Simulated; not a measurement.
System: AlRh3, space group P4/mmm (No. 123), 4 atoms in the cell.

```
Al Rh
1.0
     3.56245    0.00000    0.00000
     0.00000    3.56245    0.00000
     0.00000    0.00000    5.15094
Al Rh
1 3
Cartesian
  0.0000 0.0000 2.5755
  1.7812 1.7812 0.0000
  0.0000 0.0000 0.0000
  1.7812 1.7812 2.5755
```

Level of theory: DFT PBE, scalar-relativistic, plane waves, PAW, spin-polarised, 14×14×10 k mesh, 420 eV cutoff, Gaussian smearing of 0.1 eV.

What does the calculation give for the electronic structure? The path is Γ–X–M–Γ–Z–R–A–Z|X–R|M–A.

A metal: 3 spin-up and 5 spin-down bands cross the Fermi level along this path. At Z the nearest levels lie 0.53 eV below and 0.19 eV above the Fermi level. The density of states at the Fermi level is about 5 per eV and cell (mean within 0.25 eV), or 1.2 per atom. By projected weight, the states within 0.3 eV of the Fermi level are Rh 4d (90 %).

The structure is an invented one, so it need not be a known or stable phase.

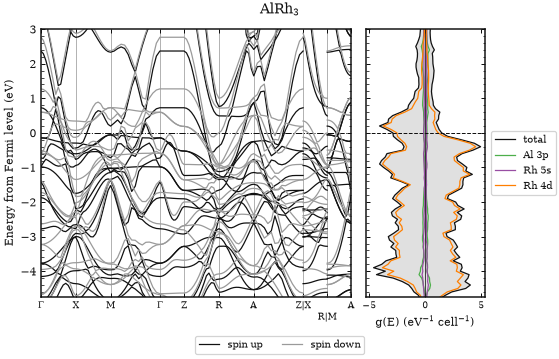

Band structure and density of states. Energies are counted from the Fermi level. The partial curves are projected on Löwdin-orthogonalised atomic shells. Spin-down states are drawn negative.

Time and hardware: the run behind this (4 atoms in its input, 2 SCF iterations) needed 2.2 min of wall time on one thread of Arm Neoverse V2, with a peak memory of 0.85 GiB. The command was `dft run input.yaml --threads 1 --pin off --max-ram 2560MiB --backend cpu --events-out ev --progress --plain --runs-dir out`. The host was shared, so the time is rough. The program was a development build.
